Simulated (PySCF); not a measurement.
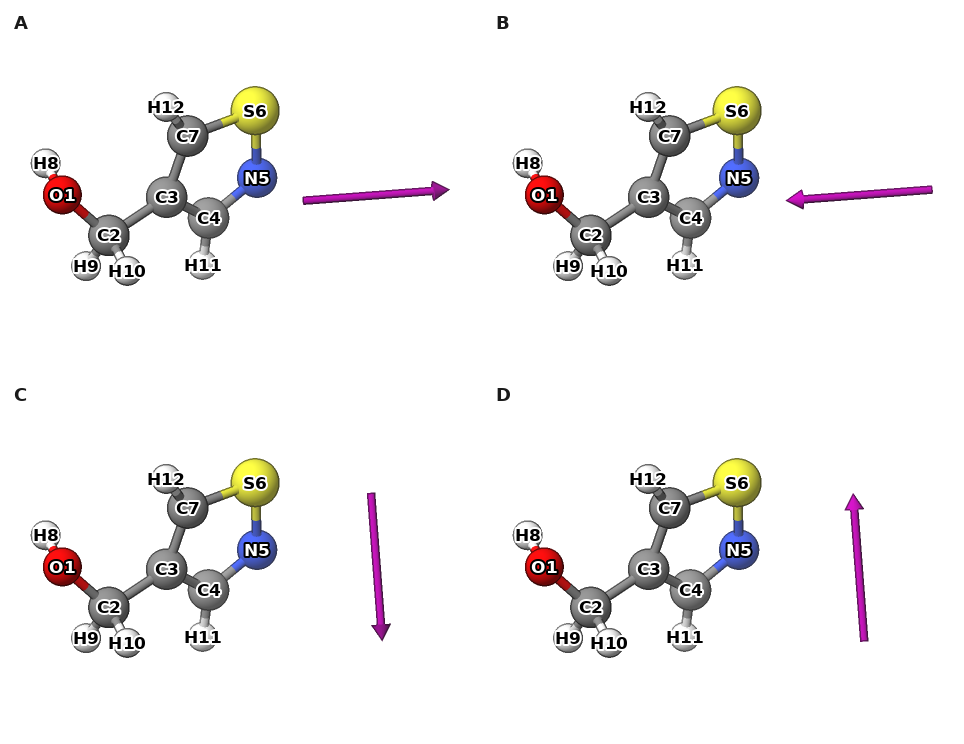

The same molecule four times, each with an arrow. The geometry was computed by an optimisation with PBE0-D3(BJ)/def2-SVP. No frequency run is at hand to confirm it as a minimum. Method: BHandHLYP/aug-pcX-1 (pcseg-1 on H) (def2-SVPD on S), gas phase (PySCF 2.14.0).

Which arrow points along the dipole moment, from the negative to the positive end?

Answer. B. The dipole moment is 1.65 D; it points from the side of N5, S6 to the side of H8 (the outermost atoms at the two ends).

Cost: the PySCF run behind this (12 atoms in its input) needed 25 s of wall time on one thread (processor not recorded).
